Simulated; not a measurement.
```
CELL_PARAMETERS angstrom
3.38309 -3.38349 0.00000
3.38309 3.38349 0.00000
0.00000 0.00000 4.94292
ATOMIC_POSITIONS crystal
Si 0.00000 0.00000 0.14652
Si 0.50000 0.50000 0.17038
Si 0.50000 0.00000 0.83486
Si 0.00000 0.50000 0.83486
Ni 0.00000 0.00000 0.67339
Pt 0.50000 0.50000 0.68051
Pt 0.50000 0.00000 0.32974
Pt 0.00000 0.50000 0.32974
```

Space group P4mm (the run itself found Cmm2); a structure generated by program, which may or may not match a known phase; computed without spin polarisation.

Level of theory: DFT PBE, scalar-relativistic, plane waves, PAW.

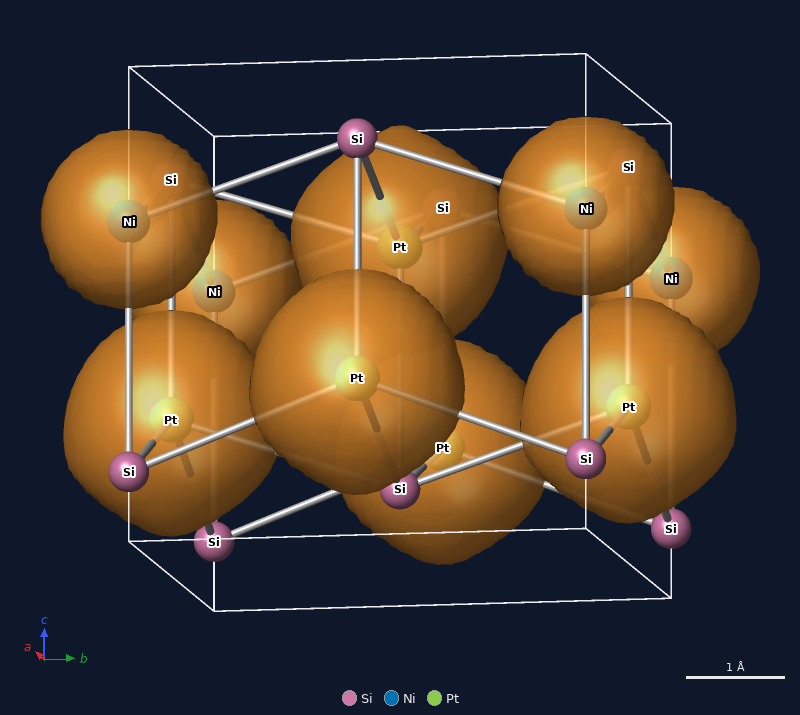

Si$_{4}$NiPt$_{3}$. Isosurface of the valence electron density at 0.6 e/Å³ (orange), seen at an oblique angle. Sticks mark near contacts.

In a PAW calculation such maps are meaningful between the atoms, not at the nuclei.

### What does this surface tell about the bonding?

At this value the density breaks into separate islands; it holds about 70 % of the electrons treated as valence (semicore included). It bridges none of the near contacts. It is pinched off along the shortest Si–Ni (2.34 Å), Si–Pt (2.42 Å), Si–Pt (2.50 Å) and Si–Ni (2.52 Å) contacts. On the grid the lowest density along these lines, outside the cores, is 0.49 e/Å³ (Si–Ni, 2.34 Å), 0.52 e/Å³ (Si–Pt, 2.42 Å), 0.43 e/Å³ (Si–Pt, 2.50 Å) and 0.34 e/Å³ (Si–Ni, 2.52 Å).

Run time: the PBE single point behind this (8 atoms in its input) took 2.4 min (wall time) on 4 threads of Intel Xeon at 2.5 GHz (Skylake/Cascade Lake), with a peak memory of 1.2 GiB. The command was `dft run input.yaml --threads 4 --pin off --max-ram 8192MiB --backend cpu --events-out ev --progress --plain --runs-dir out`. The host was shared, so the time is rough. The program was a development build.
